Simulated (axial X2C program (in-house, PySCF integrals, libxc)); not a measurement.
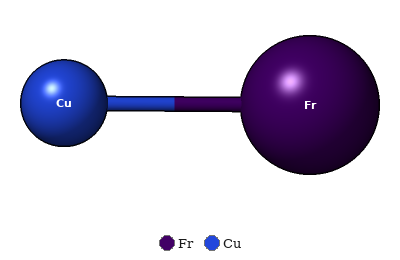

*The molecule at the reference distance of 3.157 Å.*

Relativistic diatomic calculation, with input and output: FrCu

System: FrCu, single determinant with Ω = 0. The distance is the PBE0 minimum at charge 0.
Method: expectation values, HF and Kohn-Sham, two-component X2C with atomic mean-field Coulomb and Gaunt terms, Fr dyall-cv3z, Cu dyall-cv3z (cores contracted) (axial X2C program (in-house, PySCF integrals, libxc)).

**Key numbers**

- outcome: converged; the levels of theory disagree widely
- hardware: 1 thread of Intel Xeon (Granite Rapids), 128 GiB of memory available, shared host
- wall time: 6.5 s
- peak memory: 0.71 GiB

**Input file**
```
{"zs": [87, 29], "q": 0, "bas": ["dyall-cv3z", "dyall-cv3z"], "r0": 3.35, "levels": ["PBE0", "HF", "B3LYP", "r2SCAN", "LDA"], "nst": 2}
```

The line is the task of a batch: nuclear charges, charge, bases, the levels to run, a first guess of the distance and further settings. This report covers the levels named above. The log is that of the reference distance, started from orbitals converged before.

The run was one of a batch that the task file lists, launched with:
```bash
python <driver script> task.json out
```

**Output**
```
two-component X2C + atomic mean field  PBE0
basis functions 286  fitting functions 1511  grid points 5807
iter        total energy     max residual
   1     -25934.750628596     7.83e-05
   2     -25934.750628596     3.68e-06
converged
one-electron -36196.25969189  Coulomb 10370.81098219  exact exchange -124.65968613  xc functional -382.06637332  nuclear repulsion 422.90595602  atomic mean-field constant -25.48181546
```

**Expectation values by level of theory**

| quantity | PBE0 | HF | B3LYP | r2SCAN | LDA |
| --- | --- | --- | --- | --- | --- |
| effective field for an electron dipole moment (GV/cm) | – | – | – | – | – |
| field gradient at the first nucleus (a.u.) | −0.916 | −0.669 | −1.07 | −1.10 | −1.13 |
| field gradient at the second nucleus (a.u.) | 0.226 | 0.144 | 0.241 | 0.322 | 0.309 |
| A∥/gI, first nucleus (MHz) | – | – | – | – | – |
| A∥/gI, second nucleus (MHz) | – | – | – | – | – |

Each column comes from one determinant, in a basis with contracted cores. A dash marks a value that vanishes by symmetry, wasn't computed or didn't converge. The levels disagree widely: the field gradient at the second nucleus runs from 0.144 to 0.322 a.u. These values aren't reliable properties of the molecule.

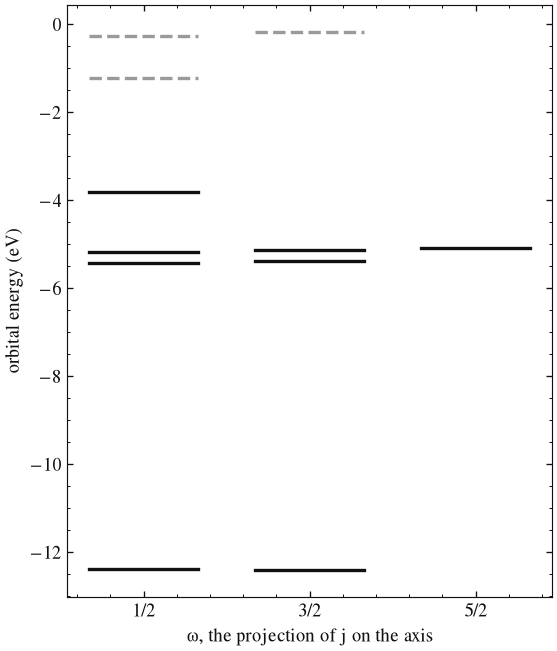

*Orbital energies (PBE0) near the frontier at 3.16 Å, filled (solid) and empty (dashed); the Kramers partners at −ω are degenerate and not drawn.*

The highest filled spinor (1/2; 57 % Cu s, 27 % Fr s) lies at −3.81 eV, the lowest empty one (1/2; 50 % Fr s, 30 % Fr p) at −1.23 eV.
